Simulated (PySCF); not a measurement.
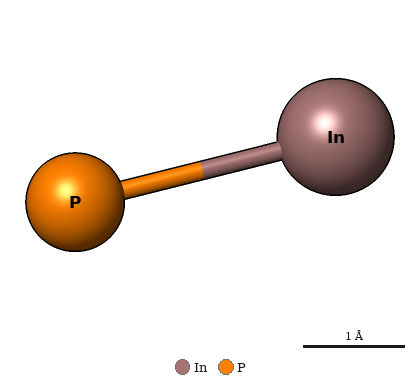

A diatomic species, drawn at its CAM-B3LYP/3-21G (UKS) bond length. Charge 0, triplet. Singly occupied orbitals: π↑↑. Program: PySCF 2.14.0; non-relativistic.

Give the equilibrium distance, the harmonic wavenumber and the dissociation energy to ground-configuration atoms with CAM-B3LYP/3-21G (UKS); CCSD(T)/3-21G (UHF).

The species is InP.

```
                level  r_e (Å)  ω_e (cm⁻¹)  D_e (eV)
CAM-B3LYP/3-21G (UKS)    2.716         252      1.77
  CCSD(T)/3-21G (UHF)    2.794         222      1.24
```
